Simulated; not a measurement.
## Molecular dynamics of C2H4BClO2 (part 1 of 4)

The run: molecular dynamics of C2H4BClO2. Method and program: RKS PBE-D4/def2-SVP.

It belongs to a series of runs on one base structure; here: dynamics from the highest image of the converged band. Figures and captions count atoms from 1; the log counts them from 0 in places.

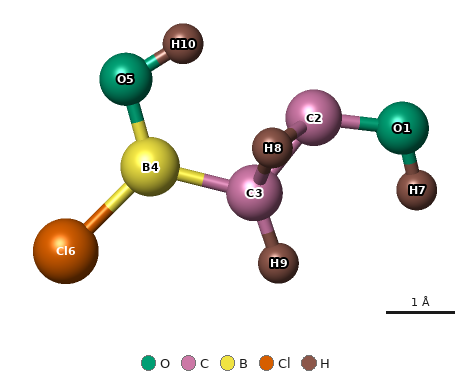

Figure 1. The structure as given in the input (ball-and-stick view, seen at a tilt; atoms are numbered from 1 in the order of the input).

**Key numbers**

```csv
quantity,value
outcome,finished
mean temperature over the second half,1288 K
trajectory,"200 steps, 100 fs"
ensemble,nve
temperature in the input,100.0 K
time step,0.5 fs
potential energy (last step),−19410.6916 eV
mean-field energy (last step),−19410.4766 eV
largest force (length of the vector) (last step),7.609 eV/Å
hardware,"2 threads of AMD EPYC (Zen 3), 16 GiB of memory available, shared host"
wall time,6.4 min (CPU time 12 min)
peak memory,0.15 GiB
```

**Remarks**

So short a trajectory is not equilibrated.

**Input file**
```yaml
crystal:
  periodic: [false, false, false]
  atoms:
    - { symbol: O, position_ang: [-1.50792, -1.127358, 1.405061] }
    - { symbol: C, position_ang: [-0.611613, -0.257937, 0.947303] }
    - { symbol: C, position_ang: [-0.149137, -0.334788, -0.387384] }
    - { symbol: B, position_ang: [1.072912, 0.626573, -0.704613] }
    - { symbol: O, position_ang: [1.522027, 1.467608, 0.24921] }
    - { symbol: Cl, position_ang: [1.84849, 0.601261, -2.295769] }
    - { symbol: H, position_ang: [-1.659252, -1.866027, 0.758414] }
    - { symbol: H, position_ang: [-0.913633, 0.67075, 0.074751] }
    - { symbol: H, position_ang: [-0.496635, -1.120826, -1.104933] }
    - { symbol: H, position_ang: [0.97776, 1.289641, 1.060858] }
basis:
  gaussian: { orbitals: def2-SVP }
hamiltonian:
  xc: pbe
  dispersion: d4
md:
  timestep: 0.5
  n_steps: 200
  ensemble: nve
  temperature: 100.0
  initial_velocities: maxwell_boltzmann
  seed: 3443
```

Run as:
```bash
dft run input.yaml --threads 2 --pin off --max-ram 3072MiB --backend cpu --events-out ev --progress --plain --runs-dir out
```

**What the program printed**
```
Engine: dft, x86_64-unknown-linux-gnu
Functional definition: PBE
  parameter kappa = 0.804
  parameter beta = 0.06672455060314922
  exchange = pbe_x(kappa = kappa, mu = beta*pi^2/3)
  correlation = pbe_c(beta = beta)
1183 factors; their error is unknown
mean field evaluation 1: about -19399.6786 eV, gradient 6.8e1 eV
mean field evaluation 2: about -19375.5215 eV, gradient 1.3e2 eV
mean field evaluation 4: about -19409.3579 eV, gradient 7.1e0 eV
mean field evaluation 8: about -19409.4723 eV, gradient 3.1e-1 eV
mean field evaluation 16: about -19409.4187 eV, gradient 1.6e-3 eV
mean field -19409.41874145 eV, -713.2829825719 hartree, gradient 6.7e-5 eV, S^2 0.000000; 0 other end points of the search recorded, 0 dependent functions left out
the calculation of the forces begins
reference -19409.41877267 eV, -713.2829837191 hartree; 27, 27 occupied and 81, 81 virtual orbitals, 1183 factors
md step     0: t =     0.00 fs  T =   100.0 K  F+E_penalty+E_count = -19409.62709957 eV  E_kin = 0.103408 eV  conserved = -19409.52369157 eV  (32 SCF iters)
these checks for a lower state are left out or cut short: starts, cluster_reference, orbital_swaps, neighbouring_geometries, increment
1183 factors; their error is unknown
mean field -19409.41751579 eV, -713.2829375297 hartree, gradient 2.4e-5 eV, S^2 0.000000; 0 other end points of the search recorded, 0 dependent functions left out
the calculation of the forces begins
reference -19409.41754698 eV, -713.2829386758 hartree; 27, 27 occupied and 81, 81 virtual orbitals, 1183 factors
md step     1: t =     0.50 fs  T =    98.9 K  F+E_penalty+E_count = -19409.62596396 eV  E_kin = 0.102282 eV  conserved = -19409.52368236 eV  (33 SCF iters)
[... from here on the SCF iterations and repeated set-up lines of each step are left out, up to the last step ...]
md step     2: t =     1.00 fs  T =    95.5 K  F+E_penalty+E_count = -19409.62244913 eV  E_kin = 0.098799 eV  conserved = -19409.52364965 eV  (32 SCF iters)
md step     3: t =     1.50 fs  T =    90.4 K  F+E_penalty+E_count = -19409.61708285 eV  E_kin = 0.093481 eV  conserved = -19409.52360203 eV  (32 SCF iters)
md step     4: t =     2.00 fs  T =    84.2 K  F+E_penalty+E_count = -19409.61062224 eV  E_kin = 0.087070 eV  conserved = -19409.52355266 eV  (32 SCF iters)
md step     5: t =     2.50 fs  T =    77.7 K  F+E_penalty+E_count = -19409.60384952 eV  E_kin = 0.080335 eV  conserved = -19409.52351456 eV  (32 SCF iters)
md step     6: t =     3.00 fs  T =    71.4 K  F+E_penalty+E_count = -19409.59737046 eV  E_kin = 0.073875 eV  conserved = -19409.52349554 eV  (33 SCF iters)
md step     7: t =     3.50 fs  T =    65.8 K  F+E_penalty+E_count = -19409.59149001 eV  E_kin = 0.067994 eV  conserved = -19409.52349617 eV  (32 SCF iters)
md step     8: t =     4.00 fs  T =    60.6 K  F+E_penalty+E_count = -19409.58620702 eV  E_kin = 0.062698 eV  conserved = -19409.52350904 eV  (33 SCF iters)
md step     9: t =     4.50 fs  T =    55.9 K  F+E_penalty+E_count = -19409.58132797 eV  E_kin = 0.057806 eV  conserved = -19409.52352218 eV  (32 SCF iters)
md step    10: t =     5.00 fs  T =    51.4 K  F+E_penalty+E_count = -19409.57664990 eV  E_kin = 0.053126 eV  conserved = -19409.52352427 eV  (33 SCF iters)
md step    11: t =     5.50 fs  T =    47.0 K  F+E_penalty+E_count = -19409.57214001 eV  E_kin = 0.048632 eV  conserved = -19409.52350814 eV  (34 SCF iters)
md step    12: t =     6.00 fs  T =    43.1 K  F+E_penalty+E_count = -19409.56804892 eV  E_kin = 0.044576 eV  conserved = -19409.52347328 eV  (34 SCF iters)
md step    13: t =     6.50 fs  T =    40.1 K  F+E_penalty+E_count = -19409.56492118 eV  E_kin = 0.041495 eV  conserved = -19409.52342580 eV  (33 SCF iters)
md step    14: t =     7.00 fs  T =    38.8 K  F+E_penalty+E_count = -19409.56350377 eV  E_kin = 0.040128 eV  conserved = -19409.52337531 eV  (34 SCF iters)
md step    15: t =     7.50 fs  T =    39.9 K  F+E_penalty+E_count = -19409.56459198 eV  E_kin = 0.041260 eV  conserved = -19409.52333246 eV  (34 SCF iters)
md step    16: t =     8.00 fs  T =    44.1 K  F+E_penalty+E_count = -19409.56886503 eV  E_kin = 0.045561 eV  conserved = -19409.52330452 eV  (34 SCF iters)
md step    17: t =     8.50 fs  T =    51.7 K  F+E_penalty+E_count = -19409.57677206 eV  E_kin = 0.053479 eV  conserved = -19409.52329318 eV  (34 SCF iters)
md step    18: t =     9.00 fs  T =    63.1 K  F+E_penalty+E_count = -19409.58850497 eV  E_kin = 0.065211 eV  conserved = -19409.52329405 eV  (33 SCF iters)
md step    19: t =     9.50 fs  T =    78.1 K  F+E_penalty+E_count = -19409.60406635 eV  E_kin = 0.080768 eV  conserved = -19409.52329820 eV  (32 SCF iters)
md step    20: t =    10.00 fs  T =    96.8 K  F+E_penalty+E_count = -19409.62341109 eV  E_kin = 0.100117 eV  conserved = -19409.52329422 eV  (34 SCF iters)
md step    21: t =    10.50 fs  T =   119.3 K  F+E_penalty+E_count = -19409.64662575 eV  E_kin = 0.123355 eV  conserved = -19409.52327085 eV  (33 SCF iters)
md step    22: t =    11.00 fs  T =   145.9 K  F+E_penalty+E_count = -19409.67410592 eV  E_kin = 0.150886 eV  conserved = -19409.52321970 eV  (34 SCF iters)
md step    23: t =    11.50 fs  T =   177.5 K  F+E_penalty+E_count = -19409.70669461 eV  E_kin = 0.183558 eV  conserved = -19409.52313662 eV  (34 SCF iters)
md step    24: t =    12.00 fs  T =   215.4 K  F+E_penalty+E_count = -19409.74575332 eV  E_kin = 0.222730 eV  conserved = -19409.52302343 eV  (34 SCF iters)
md step    25: t =    12.50 fs  T =   261.3 K  F+E_penalty+E_count = -19409.79314219 eV  E_kin = 0.270252 eV  conserved = -19409.52289028 eV  (32 SCF iters, 3 dispersion substeps)
md step    26: t =    13.00 fs  T =   317.5 K  F+E_penalty+E_count = -19409.85110716 eV  E_kin = 0.328358 eV  conserved = -19409.52274955 eV  (33 SCF iters, 3 dispersion substeps)
md step    27: t =    13.50 fs  T =   386.3 K  F+E_penalty+E_count = -19409.92206628 eV  E_kin = 0.399446 eV  conserved = -19409.52262011 eV  (33 SCF iters, 3 dispersion substeps)
md step    28: t =    14.00 fs  T =   469.8 K  F+E_penalty+E_count = -19410.00833465 eV  E_kin = 0.485811 eV  conserved = -19409.52252399 eV  (34 SCF iters, 3 dispersion substeps)
md step    29: t =    14.50 fs  T =   569.9 K  F+E_penalty+E_count = -19410.11181367 eV  E_kin = 0.589331 eV  conserved = -19409.52248290 eV  (34 SCF iters, 3 dispersion substeps)
md step    30: t =    15.00 fs  T =   687.7 K  F+E_penalty+E_count = -19410.23368395 eV  E_kin = 0.711166 eV  conserved = -19409.52251835 eV  (34 SCF iters, 3 dispersion substeps)
md step    31: t =    15.50 fs  T =   823.4 K  F+E_penalty+E_count = -19410.37410975 eV  E_kin = 0.851458 eV  conserved = -19409.52265154 eV  (34 SCF iters, 3 dispersion substeps)
md step    32: t =    16.00 fs  T =   975.8 K  F+E_penalty+E_count = -19410.53194815 eV  E_kin = 1.009043 eV  conserved = -19409.52290524 eV  (34 SCF iters, 3 dispersion substeps)
md step    33: t =    16.50 fs  T =  1142.2 K  F+E_penalty+E_count = -19410.70445177 eV  E_kin = 1.181152 eV  conserved = -19409.52329988 eV  (34 SCF iters, 3 dispersion substeps)
md step    34: t =    17.00 fs  T =  1318.2 K  F+E_penalty+E_count = -19410.88701706 eV  E_kin = 1.363172 eV  conserved = -19409.52384514 eV  (33 SCF iters, 3 dispersion substeps)
md step    35: t =    17.50 fs  T =  1497.5 K  F+E_penalty+E_count = -19411.07310523 eV  E_kin = 1.548579 eV  conserved = -19409.52452632 eV  (33 SCF iters, 3 dispersion substeps)
md step    36: t =    18.00 fs  T =  1672.2 K  F+E_penalty+E_count = -19411.25451110 eV  E_kin = 1.729216 eV  conserved = -19409.52529546 eV  (33 SCF iters, 3 dispersion substeps)
md step    37: t =    18.50 fs  T =  1833.5 K  F+E_penalty+E_count = -19411.42207694 eV  E_kin = 1.896005 eV  conserved = -19409.52607182 eV  (33 SCF iters, 3 dispersion substeps)
md step    38: t =    19.00 fs  T =  1972.8 K  F+E_penalty+E_count = -19411.56681536 eV  E_kin = 2.040060 eV  conserved = -19409.52675577 eV  (33 SCF iters, 5 dispersion substeps)
md step    39: t =    19.50 fs  T =  2083.0 K  F+E_penalty+E_count = -19411.68120227 eV  E_kin = 2.153938 eV  conserved = -19409.52726448 eV  (32 SCF iters, 5 dispersion substeps)
md step    40: t =    20.00 fs  T =  2159.1 K  F+E_penalty+E_count = -19411.76022957 eV  E_kin = 2.232683 eV  conserved = -19409.52754683 eV  (31 SCF iters, 5 dispersion substeps)
md step    41: t =    20.50 fs  T =  2199.4 K  F+E_penalty+E_count = -19411.80196967 eV  E_kin = 2.274372 eV  conserved = -19409.52759789 eV  (32 SCF iters, 5 dispersion substeps)
md step    42: t =    21.00 fs  T =  2205.0 K  F+E_penalty+E_count = -19411.80754398 eV  E_kin = 2.280095 eV  conserved = -19409.52744925 eV  (32 SCF iters, 5 dispersion substeps)
md step    43: t =    21.50 fs  T =  2179.2 K  F+E_penalty+E_count = -19411.78060489 eV  E_kin = 2.253446 eV  conserved = -19409.52715840 eV  (32 SCF iters, 5 dispersion substeps)
md step    44: t =    22.00 fs  T =  2127.3 K  F+E_penalty+E_count = -19411.72653882 eV  E_kin = 2.199759 eV  conserved = -19409.52677960 eV  (32 SCF iters, 5 dispersion substeps)
md step    45: t =    22.50 fs  T =  2055.3 K  F+E_penalty+E_count = -19411.65168709 eV  E_kin = 2.125324 eV  conserved = -19409.52636357 eV  (32 SCF iters, 5 dispersion substeps)
md step    46: t =    23.00 fs  T =  1969.6 K  F+E_penalty+E_count = -19411.56266616 eV  E_kin = 2.036719 eV  conserved = -19409.52594720 eV  (32 SCF iters, 5 dispersion substeps)
md step    47: t =    23.50 fs  T =  1876.4 K  F+E_penalty+E_count = -19411.46586929 eV  E_kin = 1.940314 eV  conserved = -19409.52555548 eV  (32 SCF iters, 5 dispersion substeps)
md step    48: t =    24.00 fs  T =  1781.2 K  F+E_penalty+E_count = -19411.36713521 eV  E_kin = 1.841927 eV  conserved = -19409.52520796 eV  (33 SCF iters, 5 dispersion substeps)
md step    49: t =    24.50 fs  T =  1689.0 K  F+E_penalty+E_count = -19411.27150059 eV  E_kin = 1.746578 eV  conserved = -19409.52492301 eV  (33 SCF iters, 5 dispersion substeps)
md step    50: t =    25.00 fs  T =  1603.6 K  F+E_penalty+E_count = -19411.18298006 eV  E_kin = 1.658265 eV  conserved = -19409.52471518 eV  (32 SCF iters, 5 dispersion substeps)
md step    51: t =    25.50 fs  T =  1527.7 K  F+E_penalty+E_count = -19411.10437767 eV  E_kin = 1.579783 eV  conserved = -19409.52459442 eV  (33 SCF iters, 5 dispersion substeps)
md step    52: t =    26.00 fs  T =  1462.7 K  F+E_penalty+E_count = -19411.03712890 eV  E_kin = 1.512561 eV  conserved = -19409.52456796 eV  (32 SCF iters, 5 dispersion substeps)
md step    53: t =    26.50 fs  T =  1408.5 K  F+E_penalty+E_count = -19410.98116588 eV  E_kin = 1.456524 eV  conserved = -19409.52464183 eV  (33 SCF iters, 5 dispersion substeps)
md step    54: t =    27.00 fs  T =  1363.5 K  F+E_penalty+E_count = -19410.93481328 eV  E_kin = 1.409996 eV  conserved = -19409.52481769 eV  (32 SCF iters, 5 dispersion substeps)
md step    55: t =    27.50 fs  T =  1324.6 K  F+E_penalty+E_count = -19410.89477402 eV  E_kin = 1.369691 eV  conserved = -19409.52508304 eV  (32 SCF iters, 5 dispersion substeps)
md step    56: t =    28.00 fs  T =  1287.1 K  F+E_penalty+E_count = -19410.85632231 eV  E_kin = 1.330918 eV  conserved = -19409.52540464 eV  (34 SCF iters, 5 dispersion substeps)
md step    57: t =    28.50 fs  T =  1245.7 K  F+E_penalty+E_count = -19410.81386291 eV  E_kin = 1.288164 eV  conserved = -19409.52569911 eV  (33 SCF iters, 5 dispersion substeps)
md step    58: t =    29.00 fs  T =  1195.7 K  F+E_penalty+E_count = -19410.76222934 eV  E_kin = 1.236415 eV  conserved = -19409.52581445 eV  (33 SCF iters, 5 dispersion substeps)
md step    59: t =    29.50 fs  T =  1134.7 K  F+E_penalty+E_count = -19410.69893386 eV  E_kin = 1.173364 eV  conserved = -19409.52556951 eV  (32 SCF iters, 5 dispersion substeps)
md step    60: t =    30.00 fs  T =  1065.7 K  F+E_penalty+E_count = -19410.62682192 eV  E_kin = 1.101971 eV  conserved = -19409.52485120 eV  (33 SCF iters, 5 dispersion substeps)
md step    61: t =    30.50 fs  T =   997.8 K  F+E_penalty+E_count = -19410.55563007 eV  E_kin = 1.031853 eV  conserved = -19409.52377659 eV  (32 SCF iters, 5 dispersion substeps)
md step    62: t =    31.00 fs  T =   945.1 K  F+E_penalty+E_count = -19410.50007251 eV  E_kin = 0.977259 eV  conserved = -19409.52281346 eV  (32 SCF iters, 5 dispersion substeps)
md step    63: t =    31.50 fs  T =   919.3 K  F+E_penalty+E_count = -19410.47316592 eV  E_kin = 0.950618 eV  conserved = -19409.52254764 eV  (34 SCF iters, 5 dispersion substeps)
md step    64: t =    32.00 fs  T =   923.5 K  F+E_penalty+E_count = -19410.47812596 eV  E_kin = 0.954932 eV  conserved = -19409.52319414 eV  (33 SCF iters, 5 dispersion substeps)
md step    65: t =    32.50 fs  T =   948.6 K  F+E_penalty+E_count = -19410.50536362 eV  E_kin = 0.980975 eV  conserved = -19409.52438825 eV  (32 SCF iters, 5 dispersion substeps)
md step    66: t =    33.00 fs  T =   978.6 K  F+E_penalty+E_count = -19410.53745101 eV  E_kin = 1.011951 eV  conserved = -19409.52550042 eV  (33 SCF iters, 5 dispersion substeps)
md step    67: t =    33.50 fs  T =   997.8 K  F+E_penalty+E_count = -19410.55793902 eV  E_kin = 1.031840 eV  conserved = -19409.52609923 eV  (32 SCF iters, 5 dispersion substeps)
md step    68: t =    34.00 fs  T =   997.5 K  F+E_penalty+E_count = -19410.55766481 eV  E_kin = 1.031540 eV  conserved = -19409.52612440 eV  (34 SCF iters, 5 dispersion substeps)
md step    69: t =    34.50 fs  T =   976.9 K  F+E_penalty+E_count = -19410.53592963 eV  E_kin = 1.010183 eV  conserved = -19409.52574643 eV  (34 SCF iters, 5 dispersion substeps)
md step    70: t =    35.00 fs  T =   941.0 K  F+E_penalty+E_count = -19410.49821808 eV  E_kin = 0.973037 eV  conserved = -19409.52518120 eV  (33 SCF iters, 5 dispersion substeps)
md step    71: t =    35.50 fs  T =   897.9 K  F+E_penalty+E_count = -19410.45305396 eV  E_kin = 0.928460 eV  conserved = -19409.52459414 eV  (34 SCF iters, 5 dispersion substeps)
md step    72: t =    36.00 fs  T =   856.3 K  F+E_penalty+E_count = -19410.40951557 eV  E_kin = 0.885448 eV  conserved = -19409.52406783 eV  (33 SCF iters, 5 dispersion substeps)
md step    73: t =    36.50 fs  T =   824.2 K  F+E_penalty+E_count = -19410.37590588 eV  E_kin = 0.852283 eV  conserved = -19409.52362316 eV  (33 SCF iters, 5 dispersion substeps)
md step    74: t =    37.00 fs  T =   808.5 K  F+E_penalty+E_count = -19410.35933375 eV  E_kin = 0.836080 eV  conserved = -19409.52325353 eV  (34 SCF iters, 5 dispersion substeps)
md step    75: t =    37.50 fs  T =   815.0 K  F+E_penalty+E_count = -19410.36574545 eV  E_kin = 0.842795 eV  conserved = -19409.52295022 eV  (33 SCF iters, 5 dispersion substeps)
md step    76: t =    38.00 fs  T =   848.4 K  F+E_penalty+E_count = -19410.40001468 eV  E_kin = 0.877294 eV  conserved = -19409.52272106 eV  (33 SCF iters, 5 dispersion substeps)
md step    77: t =    38.50 fs  T =   912.1 K  F+E_penalty+E_count = -19410.46580022 eV  E_kin = 0.943201 eV  conserved = -19409.52259963 eV  (33 SCF iters, 5 dispersion substeps)
md step    78: t =    39.00 fs  T =  1008.0 K  F+E_penalty+E_count = -19410.56503130 eV  E_kin = 1.042390 eV  conserved = -19409.52264128 eV  (32 SCF iters, 5 dispersion substeps)
md step    79: t =    39.50 fs  T =  1135.5 K  F+E_penalty+E_count = -19410.69708441 eV  E_kin = 1.174180 eV  conserved = -19409.52290405 eV  (31 SCF iters, 5 dispersion substeps)
md step    80: t =    40.00 fs  T =  1290.5 K  F+E_penalty+E_count = -19410.85794382 eV  E_kin = 1.334532 eV  conserved = -19409.52341223 eV  (32 SCF iters, 5 dispersion substeps)
md step    81: t =    40.50 fs  T =  1465.8 K  F+E_penalty+E_count = -19411.03987709 eV  E_kin = 1.515771 eV  conserved = -19409.52410627 eV  (32 SCF iters, 5 dispersion substeps)
md step    82: t =    41.00 fs  T =  1651.2 K  F+E_penalty+E_count = -19411.23231151 eV  E_kin = 1.707499 eV  conserved = -19409.52481210 eV  (32 SCF iters, 5 dispersion substeps)
md step    83: t =    41.50 fs  T =  1836.4 K  F+E_penalty+E_count = -19411.42429233 eV  E_kin = 1.898997 eV  conserved = -19409.52529519 eV  (32 SCF iters, 5 dispersion substeps)
md step    84: t =    42.00 fs  T =  2013.6 K  F+E_penalty+E_count = -19411.60766753 eV  E_kin = 2.082200 eV  conserved = -19409.52546712 eV  (32 SCF iters, 5 dispersion substeps)
md step    85: t =    42.50 fs  T =  2178.4 K  F+E_penalty+E_count = -19411.77821778 eV  E_kin = 2.252595 eV  conserved = -19409.52562279 eV  (32 SCF iters, 5 dispersion substeps)
md step    86: t =    43.00 fs  T =  2326.3 K  F+E_penalty+E_count = -19411.93193204 eV  E_kin = 2.405627 eV  conserved = -19409.52630525 eV  (32 SCF iters, 5 dispersion substeps)
md step    87: t =    43.50 fs  T =  2447.4 K  F+E_penalty+E_count = -19412.05849470 eV  E_kin = 2.530801 eV  conserved = -19409.52769407 eV  (32 SCF iters, 3 dispersion substeps)
md step    88: t =    44.00 fs  T =  2524.3 K  F+E_penalty+E_count = -19412.13954646 eV  E_kin = 2.610312 eV  conserved = -19409.52923449 eV  (32 SCF iters, 3 dispersion substeps)
md step    89: t =    44.50 fs  T =  2539.3 K  F+E_penalty+E_count = -19412.15598080 eV  E_kin = 2.625889 eV  conserved = -19409.53009163 eV  (32 SCF iters, 3 dispersion substeps)
md step    90: t =    45.00 fs  T =  2483.9 K  F+E_penalty+E_count = -19412.09842935 eV  E_kin = 2.568536 eV  conserved = -19409.52989381 eV  (32 SCF iters, 3 dispersion substeps)
md step    91: t =    45.50 fs  T =  2362.5 K  F+E_penalty+E_count = -19411.97184742 eV  E_kin = 2.442979 eV  conserved = -19409.52886816 eV  (33 SCF iters, 3 dispersion substeps)
md step    92: t =    46.00 fs  T =  2190.1 K  F+E_penalty+E_count = -19411.79227333 eV  E_kin = 2.264764 eV  conserved = -19409.52750911 eV  (32 SCF iters, 3 dispersion substeps)
md step    93: t =    46.50 fs  T =  1986.2 K  F+E_penalty+E_count = -19411.58012262 eV  E_kin = 2.053915 eV  conserved = -19409.52620743 eV  (32 SCF iters, 3 dispersion substeps)
md step    94: t =    47.00 fs  T =  1769.3 K  F+E_penalty+E_count = -19411.35475877 eV  E_kin = 1.829609 eV  conserved = -19409.52515018 eV  (33 SCF iters, 3 dispersion substeps)
md step    95: t =    47.50 fs  T =  1554.5 K  F+E_penalty+E_count = -19411.13185505 eV  E_kin = 1.607482 eV  conserved = -19409.52437315 eV  (34 SCF iters, 3 dispersion substeps)
md step    96: t =    48.00 fs  T =  1353.0 K  F+E_penalty+E_count = -19410.92289269 eV  E_kin = 1.399063 eV  conserved = -19409.52382979 eV  (34 SCF iters, 3 dispersion substeps)
md step    97: t =    48.50 fs  T =  1172.4 K  F+E_penalty+E_count = -19410.73581241 eV  E_kin = 1.212359 eV  conserved = -19409.52345335 eV  (34 SCF iters, 3 dispersion substeps)
md step    98: t =    49.00 fs  T =  1018.1 K  F+E_penalty+E_count = -19410.57603438 eV  E_kin = 1.052843 eV  conserved = -19409.52319154 eV  (33 SCF iters, 3 dispersion substeps)
```
